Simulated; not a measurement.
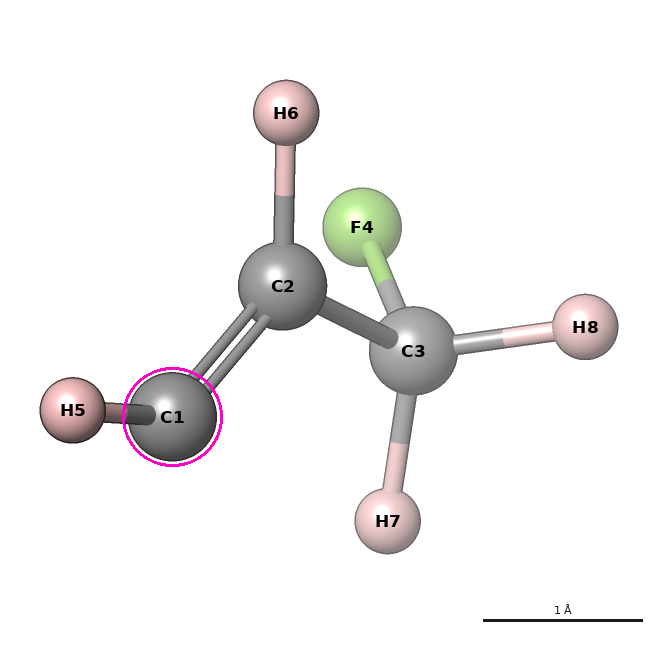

Orthographic view. Depth is shown by fading: the farther an atom, the more it takes the colour of the background. State: neutral, doublet. Computed geometry: PBE-D4/def2-SVP optimisation. No frequency run is at hand to confirm it as a minimum.

Question: Which atoms are bonded to the circled atom?

Answer: The circled atom is C1; it is bonded to C2, H5.

Question: What is the shortest path along bonds from the circled atom to H7?

Answer: C1–C2–C3–H7, 3 bonds; through space the two are 2.67 Å apart.

Question: Which atom is farthest from the viewer?

Answer: F4, 1.9 Å behind the mean position.

Question: Which atom is nearest the viewer?

Answer: H5, 2.1 Å in front of the mean position.

Run time: the run behind this (8 atoms in its input) took 25 s of wall time on 2 threads of AMD EPYC 7R13. The host was shared, so the time is rough. The program was a development build.
